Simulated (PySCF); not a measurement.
```xyz
22

N     4.7152    0.5371   -0.2562
Si    3.3719   -0.3878    0.3073
Si    1.5581    0.7412   -0.5029
O     0.3620   -0.1344    0.1846
C    -0.9719   -0.0896    0.0327
C    -1.6920    0.5966   -0.8440
C    -3.1614    0.3669   -0.6486
C    -3.2158   -0.8355    0.3131
C    -1.8316   -0.8954    0.9740
H     5.6404    0.1571   -0.1436
H     4.7399    1.5272   -0.0805
H     3.3803   -0.6250    1.7704
H     3.6262   -1.7095   -0.2794
H     1.3774    2.1572   -0.1231
H     1.3935    0.7669   -1.9659
H    -1.3041    1.2615   -1.5944
H    -3.6767    0.1571   -1.5873
H    -3.6255    1.2537   -0.2053
H    -4.0132   -0.7359    1.0479
H    -3.3904   -1.7506   -0.2554
H    -1.8328   -0.4253    1.9620
H    -1.4599   -1.9139    1.0923
```

Geometry: GFN2-xTB.

Computed with PySCF 2.14.0, PBE0/pcSseg-1, SCF density, gas phase, non-relativistic.

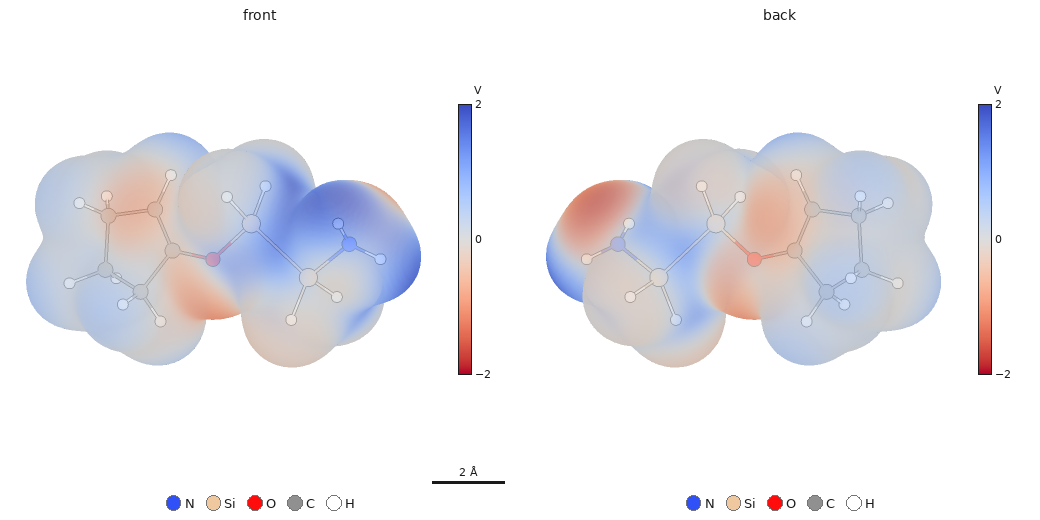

C5H13NOSi2 (SMILES N[SiH2][SiH2]OC1=CCCC1). The electrostatic potential painted on the density surface at 0.002 e/bohr³, seen from the front and from behind; the colour scale runs from red (negative) to blue (positive).

> Where is the surface potential most negative and most positive?

The most negative region (about −1.3 V) lies over N1, the most positive (about +1.6 V) over H10 and H11. N1 is a likely acceptor of a hydrogen bond.

> What dipole moment does the calculation give?

Its dipole moment is 1.17 D.

Run time: the PBE0/pcSseg-1 NMR shielding run behind this (22 atoms in its input) took 2 min (wall time) on one thread of Arm Neoverse N1, with a peak memory of 1.1 GiB. The host was shared with other jobs, which can slow a run.
